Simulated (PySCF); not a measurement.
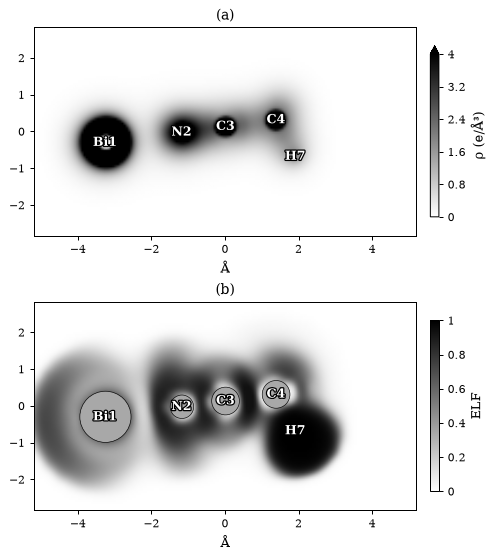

Figure. C₂H₃BiN (charge +3). (a) electron density; (b) electron localisation function on the plane of atoms C3, C4 and H7. Grey discs cover the atomic cores in the ELF map.

Core potentials replace the inner electrons of Bi.

Level of theory: PySCF, RKS PBE0, Bi def2-SVP with ECP60, N def2-SVP, C def2-SVP, H def2-SVP; non-relativistic Hamiltonian with scalar-relativistic core potentials where named; density fitting.

```xyz
7

Bi    0.0000    0.0000   -0.3753
N     0.0000    0.0000    1.7222
C     0.0000    0.0000    2.9185
C    -0.0001    0.0000    4.3038
H    -1.0553    0.0000    4.6957
H     0.5275   -0.9138    4.6957
H     0.5275    0.9138    4.6957
```

**What do the fields say about this system?**

The plane passes through Bi, N, C and H nuclei. C–N (1.20 Å): the density is about 3.1 e/Å³ at the midpoint; the ELF peaks at about 0.85 between the atoms: a multiple bond. C–C (1.39 Å): ρ is about 2 e/Å³ halfway; the ELF peaks at about 0.95 between the atoms (a covalent bond). Bi–N (2.10 Å): the density is about 0.73 e/Å³ at the midpoint; the ELF peaks at about 0.85 in the valence shell of N, 0.7 Å from its nucleus, and drops to about 0.15 between the two atoms. C–H (1.13 Å): the density is about 1.8 e/Å³ at the midpoint; the ELF climbs to about 1 towards the hydrogen, as it does in any bond to H; an ordinary covalent bond to hydrogen.

The PySCF run behind this (7 atoms in its input) took 13 s of wall time on 2 threads of Intel Xeon Platinum 8488C (Sapphire Rapids). The host was shared, so the time is rough.
